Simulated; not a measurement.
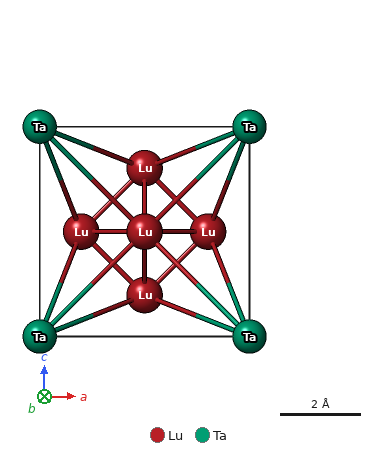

Starting structure of solid Lu$_{6}$Ta (a generated structure, set up in Pm-3m) (coarse preliminary run). Style: ball-and-stick. Shown: the cell of the calculation, along the b axis.

All numbers below come from an electronic-structure code, DFT PBE, scalar-relativistic, plane waves, PAW.

Input
```yaml
crystal:
  lattice:
    - [5.27555053, 0.0, 0.0]
    - [0.0, 5.27555053, 0.0]
    - [0.0, 0.0, 5.27555053]
  atoms:
    - { symbol: Lu, position: [0.19750001, 0.5, 0.5] }
    - { symbol: Lu, position: [0.5, 0.19750001, 0.5] }
    - { symbol: Lu, position: [0.80249999, 0.5, 0.5] }
    - { symbol: Lu, position: [0.5, 0.80249999, 0.5] }
    - { symbol: Lu, position: [0.5, 0.5, 0.19750001] }
    - { symbol: Lu, position: [0.5, 0.5, 0.80249999] }
    - { symbol: Ta, position: [0.0, 0.0, 0.0] }
basis:
  ecutwfc: 420
kpoints:
  mp_grid: { grid: [4, 4, 4] }
hamiltonian:
  xc: pbe
scf:
  occupations: { method: gaussian, width: 0.1 }
  lower_state_search: "off"
output:
  forces: true
  stress: true
  eigenvalues: true
relax:
  adjacent_minimum: "off"
  f_tol: 0.04
  max_steps: 70
  cell: { stress_tol: 0.4 }
```

Run as
```bash
dft run input.yaml --threads 1 --pin off --max-ram 2560MiB --backend cpu --events-out ev --progress --plain --runs-dir out
```

Question: What does the optimiser find from here?

Answer: The largest moves relative to the cell, 0.044 Å, are those of Lu1, Lu2, Lu3, Lu4, Lu5 and Lu6. Lu3 goes along −a. Ta stays in place. Cell: a = b = c 5.276 → 7.457 Å (+41.4 %). Volume +182.4 %. Some distances before and after: Lu1–Ta7 3.873 → 5.487 Å, Lu1–Lu3 3.192 → 4.424 Å, Lu1–Lu3 (another image) 2.084 → 3.033 Å, Lu1–Lu2 2.257 → 3.128 Å. Near contacts open, among them: Lu1–Ta7 (3.87 → 5.49 Å), Lu2–Ta7 (3.87 → 5.49 Å), Lu3–Ta7 (3.87 → 5.49 Å), Lu4–Ta7 (3.87 → 5.49 Å). The space group stays Pm-3m (No. 221). After 13 accepted moves (15 points after the start) the energy has fallen by 23.823 eV per cell of the calculation. Largest force component: 8.1 eV/Å at the start, 0.0097 eV/Å at the end. The pressure goes from 74.80 to 0.27 GPa. The SCF was repeated twice at an unchanged geometry on a basis and grid sized afresh for the cell, which shifted the energy by 1.020 eV per cell of the calculation at most.

Step by step:

```
step  E − E(0), meV/atom  largest force component, eV/Å  pressure, GPa  volume, Å³/atom                      note
   0                0.00                         8.1273          74.80           20.975                          
   1            -1337.61                         1.7866          43.71           24.258                          
   2            -2099.44                         1.4577          26.72           27.798                          
   3            -2614.61                         0.1991          16.13           31.665                          
   4            -2907.14                         0.6513           6.74           35.876                          
   5            -2964.82                         0.8034          -1.87           39.596                          
   6            -2973.89                         0.3364           0.26           38.794                          
   7            -2975.08                         0.0158           0.04           38.939                          
   8            -3120.79                         0.0360           6.48           38.939  same geometry, new basis
   9            -3213.23                         0.1029           4.52           41.650                          
  10            -3315.24                         0.1835           2.16           46.686                          
  11            -3370.34                         0.1971           0.99           52.114                          
  12            -3392.57                         0.0468           0.19           58.101                          
  13            -3392.71                         0.0401          -0.06           59.349                          
  14            -3392.79                         0.0144           0.00           59.238                          
  15            -3403.22                         0.0097           0.27           59.238  same geometry, new basis
```

The structure at the end:

```
CELL_PARAMETERS angstrom
7.45704 0.00000 0.00000
0.00000 7.45704 0.00000
0.00000 0.00000 7.45704
ATOMIC_POSITIONS crystal
Lu 0.20336 0.50000 0.50000
Lu 0.50000 0.20336 0.50000
Lu 0.79664 0.50000 0.50000
Lu 0.50000 0.79664 0.50000
Lu 0.50000 0.50000 0.20336
Lu 0.50000 0.50000 0.79664
Ta 0.00000 0.00000 0.00000
```

The end point in the same view:

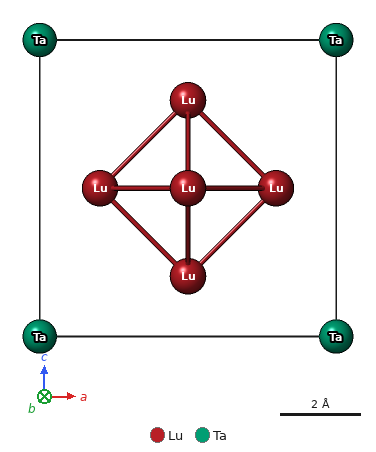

The PBE cell relaxation behind this (7 atoms in its input) needed 11 min of wall time on one thread of Intel Xeon at 2.5 GHz (Skylake/Cascade Lake), with a peak memory of 0.8 GiB. The host was shared, so the time is rough. The program was a development build.
